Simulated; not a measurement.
# Dielectric response of SrO (001) films, part 4 of 5

How well do thin rocksalt SrO (001) films screen a perpendicular field?

Plane-wave DFT, LDA, built-in PAW.

So far. Step 17 (Response with the atoms relaxed, 10 atoms, units 5): The induced dipole is that of a conductor 12.66 Å thick. Step 18 (Relaxation, 16 atoms, units 8): The gap is 2.78 eV, with the valence edge 4.04 eV and the conduction edge 1.26 eV under the upper vacuum level.

## 19. The series together

Times are for 4 threads of Arm Neoverse V1, shared host. The series side by side:

```
no.  units  gap by band count (eV)  ionisation energy, upper face (eV)  electron affinity, upper face (eV)  time  memory (GiB)
  1      3                   2.547                               3.974                               1.427  15 s          0.52
  2      5                   2.726                               4.026                               1.301  38 s          0.74
  3      8                   2.779                               4.036                               1.257  98 s           1.1
```

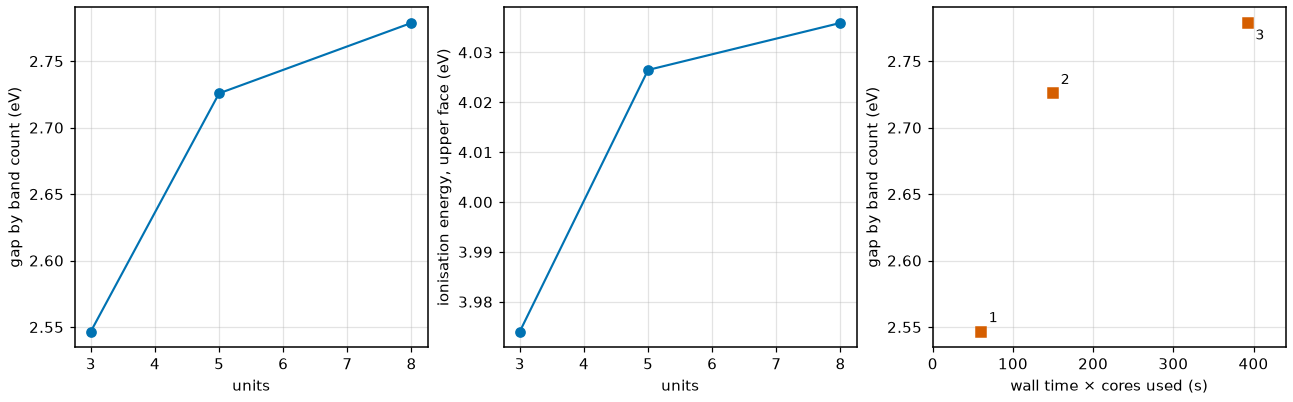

The series as plots; the last panel sets the first result against cost, with the runs numbered as in the table.

The valence density, planar mean (3) oscillates, so the rows of the table below give means over windows of 2 Å about each position, cut where the curve ends. Its maxima inside the range that stand out by 2 % of the span (Å: e/Å³): 9.1: 1.00, 11.6: 1.00, 14.0: 1.00. Its minima: 10.4: 0.104, 12.7: 0.104.

The runs together. Table of valence density, planar mean by z; means over each step:

```
z (Å)  3 (e/Å³)  5 (e/Å³)  8 (e/Å³)
    4    7.5e-6    6.5e-6    5.1e-6
    6    8.1e-4    6.9e-4    5.3e-4
    8     0.237     0.203     0.160
   10     0.433     0.455     0.480
   12     0.541     0.547     0.562
   14     0.569     0.567     0.557
   16    0.0208     0.474     0.452
   18    1.1e-4     0.399     0.360
   20    1.1e-6     0.355     0.468
   22         0   0.00148     0.564
```

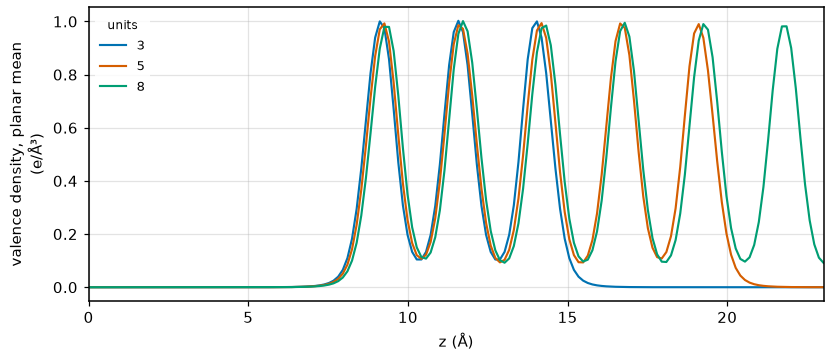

Valence density, planar mean against z.

## 20. The relaxed film, single point, 16 atoms, units 8

The next thickness, treated alike, so that differences show the interior and the faces cancel.

Input file input.yaml:

```yaml
crystal:
  lattice:
    - [3.64867099, 0.0, 0.0]
    - [0.0, 3.64867099, 0.0]
    - [0.0, 0.0, 36.06]
  atoms:
    - { symbol: Sr, position: [0.5, 0.5, 0.25735746] }
    - { symbol: O, position: [0.0, 0.0, 0.2590696683] }
    - { symbol: Sr, position: [0.0, 0.0, 0.326052511] }
    - { symbol: O, position: [0.5, 0.5, 0.3251993356] }
    - { symbol: Sr, position: [0.5, 0.5, 0.3955769451] }
    - { symbol: O, position: [0.0, 0.0, 0.3959359576] }
    - { symbol: Sr, position: [0.0, 0.0, 0.4652285937] }
    - { symbol: O, position: [0.5, 0.5, 0.4650690698] }
    - { symbol: Sr, position: [0.5, 0.5, 0.5347710741] }
    - { symbol: O, position: [0.0, 0.0, 0.5349305537] }
    - { symbol: Sr, position: [0.0, 0.0, 0.6044228623] }
    - { symbol: O, position: [0.5, 0.5, 0.6040638431] }
    - { symbol: Sr, position: [0.5, 0.5, 0.6739476088] }
    - { symbol: O, position: [0.0, 0.0, 0.6748006584] }
    - { symbol: Sr, position: [0.0, 0.0, 0.7426429115] }
    - { symbol: O, position: [0.5, 0.5, 0.7409309472] }
kpoints:
  mp_grid: { grid: [8, 8, 1] }
hamiltonian:
  xc: lda
scf:
  occupations: { method: fixed }
  convergence: { dr2_threshold: 1.0e-09 }
efield:
  axis: 3
  dipole_correction: true
  ramp_position: 0.97
  ramp_width: 0.06
output:
  eigenvalues: true
  dos: { projected: true, e_range: [-7, 7] }
  write_potential: true
  write_density: true
  volumetric_format: npy
checkpoint:
  write: end8.run
  compress: false
  write_wavefunctions: false
```

On the command line:

```
$ dft run input.yaml --threads 4 --pin off --max-ram 12288MiB --backend cpu --events-out ev --progress --plain --runs-dir out
```

Numbers of over 12 decimals in the logs are rounded to 6 here.

The program printed:

```text
[...]
Crystal: 16 atoms, lattice volume = 480.060 Å³
Basis set: ecut = 420 eV, 9377 PW (Γ)
Bands: 80, of which v1, the nominal top of the filled ones, is band 64 counted from 1 (63 counted from 0)
Symmetry: 8 space group operations
k-points: 15 of 64
[...]
k-point 0: bands = [... 60 lower, 2.6099, 2.6099, 2.6105, 2.6105, 5.3892, 5.4092, 5.5404, 5.7488, ... 12 higher]
  k-point 1: bands = [... 60 lower, 2.3379, 2.4151, 2.4482, 2.4487, 5.5942, 5.6071, 5.9678, 6.1657, ... 12 higher]
  k-point 2: bands = [... 60 lower, 2.0900, 2.0902, 2.2263, 2.3105, 6.1061, 6.1132, 7.0585, 7.2315, ... 12 higher]
  k-point 14: bands = [... 60 lower, 2.3980, 2.3980, 2.5284, 2.5284, 5.7722, 5.7722, 6.2911, 6.2911, ... 12 higher]
[key lines of the parts left out:]
SCF converged after 10 iterations
Free energy (F): -32021.316945 eV
Fermi energy:    2.610454 eV
Dipole field:    D = 0.000000 V/Å  (p = 0.000001 e·Å, saw-weighted, corrected)
Work function:   Φ+ = 4.0359 eV   Φ− = 4.0359 eV
```

Run time: 26 s. Hardware: 4 threads of Arm Neoverse V1, shared host; peak memory 1.3 GiB; 1.7 min of CPU time.

Running mean over 2.58 Å of the planar mean; the ramp of the sawtooth is left out. Table of electron's electrostatic potential energy less the highest filled level by z:

```
z (Å)  electron's electrostatic potential energy less the highest filled level (eV)
    4                                                                          4.04
    6                                                                          4.01
    8                                                                        -0.699
   10                                                                         -5.78
   12                                                                         -5.48
   14                                                                         -5.56
   16                                                                         -5.76
   18                                                                         -6.05
   20                                                                         -5.71
   22                                                                         -5.55
   24                                                                         -5.49
   26                                                                         -5.87
   28                                                                         -1.20
   30                                                                          4.01
   32                                                                          4.04
```

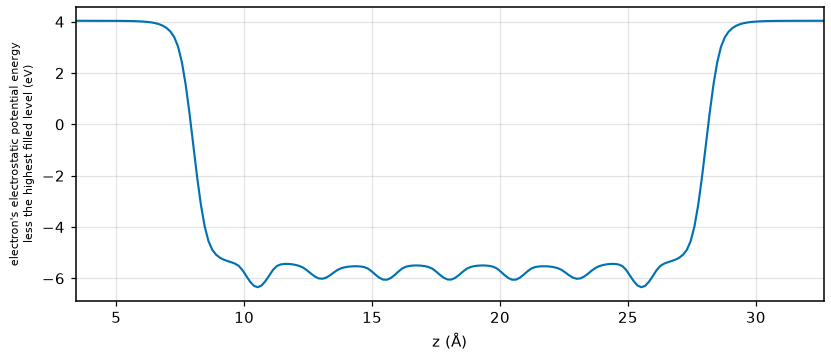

Electron's electrostatic potential energy less the highest filled level against z.

The gap is 2.78 eV, with the valence edge 4.04 eV and the conduction edge 1.26 eV under the upper vacuum level.

## 21. Single point, 16 atoms, units 8, field 0.1 V/Å

Edit input.yaml of step 20 so:

```diff
@@ -28,3 +28,3 @@
   occupations: { method: fixed }
-  convergence: { dr2_threshold: 1.0e-09 }
+  convergence: { dr2_threshold: 1.0e-10 }
 efield:
@@ -34,5 +34,4 @@
   ramp_width: 0.06
+  amplitude: 0.1
 output:
-  eigenvalues: true
-  dos: { projected: true, e_range: [-7, 7] }
   write_potential: true
@@ -40,5 +39 @@
   volumetric_format: npy
-checkpoint:
-  write: end8.run
-  compress: false
-  write_wavefunctions: false
```

The program printed:

```text
[...]
Crystal: 16 atoms, lattice volume = 480.060 Å³
Basis set: ecut = 420 eV, 9377 PW (Γ)
Bands: 80, of which v1, the nominal top of the filled ones, is band 64 counted from 1 (63 counted from 0)
Symmetry: 8 space group operations
k-points: 15 of 64
[...]
k-point 0: bands = [... 60 lower, 2.4184, 2.4828, 2.8216, 2.8216, 5.0530, 5.4977, 5.7269, 5.7547, ... 12 higher]
  k-point 1: bands = [... 60 lower, 2.2621, 2.4200, 2.5657, 2.6602, 5.2459, 5.9236, 5.9391, 6.1717, ... 12 higher]
  k-point 2: bands = [... 60 lower, 2.0150, 2.1640, 2.3020, 2.4403, 5.7492, 6.4561, 7.0102, 7.0790, ... 12 higher]
  k-point 14: bands = [... 60 lower, 2.3854, 2.5873, 2.5873, 2.7052, 5.7503, 5.7503, 6.2918, 6.2918, ... 12 higher]
[key lines of the parts left out:]
SCF converged after 14 iterations
Free energy (F): -32021.322828 eV
Fermi energy:    2.821608 eV
Dipole field:    D = 0.044355 V/Å  (p = 0.117673 e·Å, saw-weighted, corrected)
```

The job ended after 31 s (4 threads; peak memory 1.3 GiB).

The dipole is 0.118 e·Å, and the gap on the mesh 2.231 eV.

## 22. Atoms held, 16 atoms, units 8, field -0.1 V/Å

Edit input.yaml of step 21 so:

```diff
@@ -34,3 +34,3 @@
   ramp_width: 0.06
-  amplitude: 0.1
+  amplitude: -0.1
 output:
```

The program printed:

```text
[...]
Crystal: 16 atoms, lattice volume = 480.060 Å³
Basis set: ecut = 420 eV, 9377 PW (Γ)
Bands: 80, of which v1, the nominal top of the filled ones, is band 64 counted from 1 (63 counted from 0)
Symmetry: 8 space group operations
k-points: 15 of 64
[...]
k-point 0: bands = [... 60 lower, 2.4184, 2.4828, 2.8216, 2.8216, 5.0531, 5.4977, 5.7269, 5.7547, ... 12 higher]
  k-point 1: bands = [... 60 lower, 2.2621, 2.4200, 2.5657, 2.6602, 5.2461, 5.9236, 5.9391, 6.1717, ... 12 higher]
  k-point 2: bands = [... 60 lower, 2.0150, 2.1640, 2.3020, 2.4403, 5.7494, 6.4561, 7.0102, 7.0793, ... 12 higher]
  k-point 14: bands = [... 60 lower, 2.3854, 2.5873, 2.5873, 2.7052, 5.7503, 5.7503, 6.2918, 6.2918, ... 12 higher]
[key lines of the parts left out:]
SCF converged after 14 iterations
Free energy (F): -32021.322828 eV
Fermi energy:    2.821606 eV
Dipole field:    D = -0.044355 V/Å  (p = -0.117673 e·Å, saw-weighted, corrected)
```

It took 31 s on 4 threads; peak memory 1.3 GiB.

The dipole is -0.118 e·Å, and the gap on the mesh 2.232 eV.

## 23. Response with the atoms held, 16 atoms, units 8

This step: plane-wave DFT, LDA, built-in PAW; response to a field along the normal, atoms held.

Local field over the applied field, running mean. From the potentials at -0.1 and 0.1 V/Å; running mean over 2.58 Å, taken twice. Local field over applied field against z:

```
z (Å)  local field over applied field
  5.0                           0.982
  7.5                           0.630
 10.0                           0.211
 12.5                           0.250
 15.0                           0.256
 17.5                           0.258
 20.0                           0.256
 22.5                           0.258
 25.0                           0.221
 27.5                           0.372
 30.0                           0.912
```

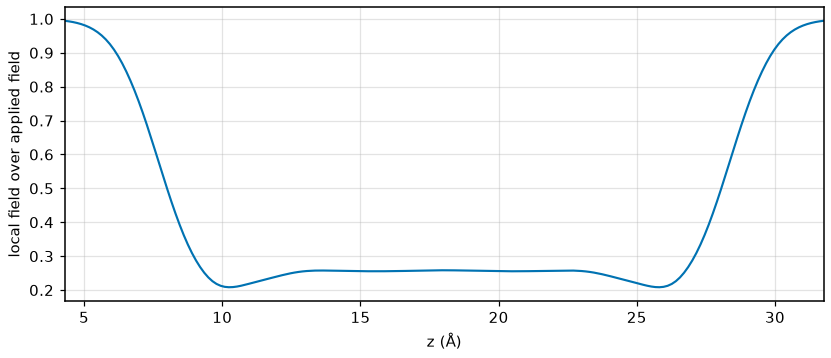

Local field over applied field against z.

The induced dipole is that of a conductor 15.99 Å thick.

## 24. Relaxing in the field, 16 atoms, units 8, field 0.05 V/Å

This step: plane-wave DFT, LDA, built-in PAW.

The same pair of relaxations in the field for this thickness.

Edit input.yaml of step 22 so:

```diff
@@ -34,3 +34,6 @@
   ramp_width: 0.06
-  amplitude: -0.1
+  amplitude: 0.05
+relax:
+  f_tol: 0.0006
+  max_steps: 70
 output:
```

The program printed:

```text
[...]
Crystal: 16 atoms, lattice volume = 480.060 Å³
Basis set: ecut = 420 eV, 9377 PW (Γ)
Bands: 80, of which v1, the nominal top of the filled ones, is band 64 counted from 1 (63 counted from 0)
Symmetry: 8 space group operations
k-points: 15 of 64
[...]
- { symbol: O, position: [0.500000, 0.500000, 0.465030] }
    - { symbol: Sr, position: [0.500000, 0.500000, 0.534809] }
    - { symbol: O, position: [0, 0.0, 0.534894] }
    - { symbol: Sr, position: [0, 0.0, 0.604466] }
    - { symbol: O, position: [0.500000, 0.500000, 0.604025] }
    - { symbol: Sr, position: [0.500000, 0.500000, 0.673982] }
    - { symbol: O, position: [0, 0.0, 0.674777] }
    - { symbol: Sr, position: [0, 0.0, 0.742697] }
    - { symbol: O, position: [0.500000, 0.500000, 0.740893] }
[key lines of the parts left out:]
SCF converged after 8 iterations
Free energy (F): -32021.318755 eV
Fermi energy:    2.634541 eV
Dipole field:    D = 0.027290 V/Å  (p = 0.072400 e·Å, saw-weighted, corrected)
```

Run time: 92 s. Hardware: 4 threads; peak memory 1.1 GiB.

The relaxation took 6 steps and lowered the energy by 3.4e-4 eV; the largest force on the free atoms ends at 4.7e-4 eV/Å.

The dipole is 0.0724 e·Å, and the gap on the mesh 2.684 eV.

## 25. Field on, atoms free, 16 atoms, units 8, field -0.05 V/Å

The opposite sign, again from the field-free geometry; the difference of the two cancels what relaxes without a field.

Edit input.yaml of step 24 so:

```diff
@@ -34,3 +34,3 @@
   ramp_width: 0.06
-  amplitude: 0.05
+  amplitude: -0.05
 relax:
```

The program printed:

```text
[...]
Crystal: 16 atoms, lattice volume = 480.060 Å³
Basis set: ecut = 420 eV, 9377 PW (Γ)
Bands: 80, of which v1, the nominal top of the filled ones, is band 64 counted from 1 (63 counted from 0)
Symmetry: 8 space group operations
k-points: 15 of 64
[...]
- { symbol: O, position: [0.500000, 0.500000, 0.465106] }
    - { symbol: Sr, position: [0.500000, 0.500000, 0.534736] }
    - { symbol: O, position: [0, 0.0, 0.534970] }
    - { symbol: Sr, position: [0, 0.0, 0.604386] }
    - { symbol: O, position: [0.500000, 0.500000, 0.604109] }
    - { symbol: Sr, position: [0.500000, 0.500000, 0.673923] }
    - { symbol: O, position: [0, 0.0, 0.674834] }
    - { symbol: Sr, position: [0, 0.0, 0.742601] }
    - { symbol: O, position: [0.500000, 0.500000, 0.740983] }
[key lines of the parts left out:]
SCF converged after 8 iterations
Free energy (F): -32021.318755 eV
Fermi energy:    2.634543 eV
Dipole field:    D = -0.027290 V/Å  (p = -0.072400 e·Å, saw-weighted, corrected)
```

Run time: 93 s. Hardware: 4 threads; peak memory 1.1 GiB.

The relaxation took 6 steps and lowered the energy by 3.4e-4 eV; the largest force on the free atoms ends at 4.8e-4 eV/Å.

The dipole is -0.0724 e·Å, and the gap on the mesh 2.684 eV.

## 26. Response with the atoms relaxed, 16 atoms, units 8

This step: plane-wave DFT, LDA, built-in PAW; response to a field along the normal, atoms relaxed.

Local field over the applied field, running mean. From the potentials at -0.05 and 0.05 V/Å; running mean over 2.58 Å, taken twice. The local field over applied field by z:

```
z (Å)  local field over applied field
    6                           0.942
    8                           0.411
   10                        -0.00577
   12                           0.109
   14                          0.0490
   16                          0.0620
   18                          0.0711
   20                          0.0628
   22                          0.0472
   24                           0.108
   26                        -0.00303
   28                           0.390
   30                           0.939
```

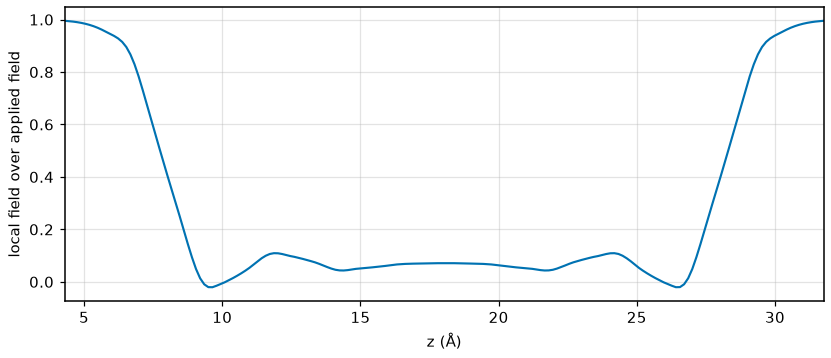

Local field over applied field against z.

The induced dipole is that of a conductor 19.68 Å thick.

## 27. Electronic ε from the series

This step: plane-wave DFT, LDA, built-in PAW; permittivity from the thickness series, atoms held.

Each added layer adds t(1 − 1/ε) to the dipole term, so the slope against thickness gives ε without a choice of where the film ends.

This step gave:

* slope: 0.7436
* intercept of the fit: 2.984 Å
* ε of the interior: 3.900

Table of equivalent conductor thickness by distance between the outer atoms:

```
distance between the outer atoms (Å)  equivalent conductor thickness (Å)
                                4.95                                6.66
                                9.97                                10.4
                               17.50                                16.0
```

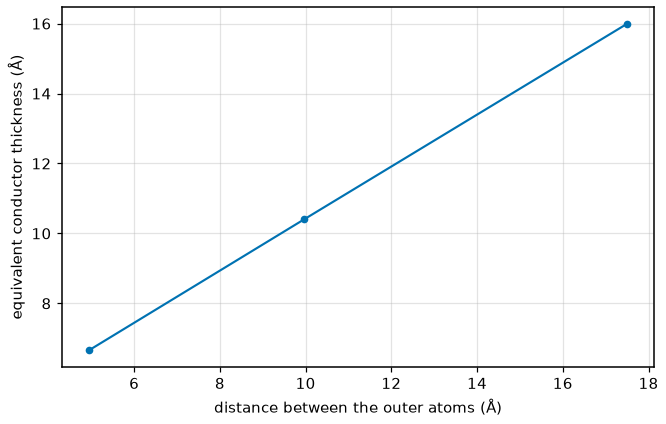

Equivalent conductor thickness, plotted against distance between the outer atoms.

By hand, from the thinnest and the thickest film: slope = (15.994 − 6.659) / (17.499 − 4.948) = 0.744, so ε = 1/(1 − 0.744) = 3.90.

## 28. Static ε from the series

This step: plane-wave DFT, LDA, built-in PAW; permittivity from the thickness series, atoms relaxed.

The same fit for the relaxed films. The nearer its slope lies to 1, the more ε hangs on small errors.

Numbers from this step:

- slope: 0.9289
- intercept of the fit: 3.417 Å
- ε of the interior: 14.06

Table of equivalent conductor thickness by distance between the outer atoms:

```
distance between the outer atoms (Å)  equivalent conductor thickness (Å)
                                4.95                                8.03
                                9.97                                12.7
                               17.50                                19.7
```

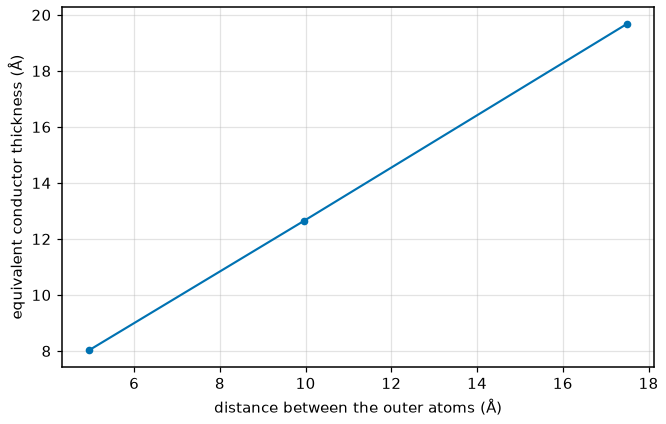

Equivalent conductor thickness against distance between the outer atoms.

By hand, from the thinnest and the thickest film: slope = (19.682 − 8.027) / (17.500 − 4.948) = 0.929, so ε = 1/(1 − 0.929) = 14.0. One nm of such a film has the capacitance of 3.9/14.0 = 0.28 nm of SiO₂ (its equivalent oxide thickness).

(Part 4 of 5 ends here.)

[Logs are printed without paths, hosts, clocks, repeated set-up lines and the standing remarks that a program may print on its own settings, such as how far it seeks lower states.]

[Hosts, paths, dates, database ids (printed as entryN), source tags and the programs' standing remarks are cut or masked in the printed files.]

[Maps of the electrostatic potential energy from the program leave out the sawtooth potential of an applied field or a dipole correction, so their vacuum need not be flat; planar profiles and work functions include it.]
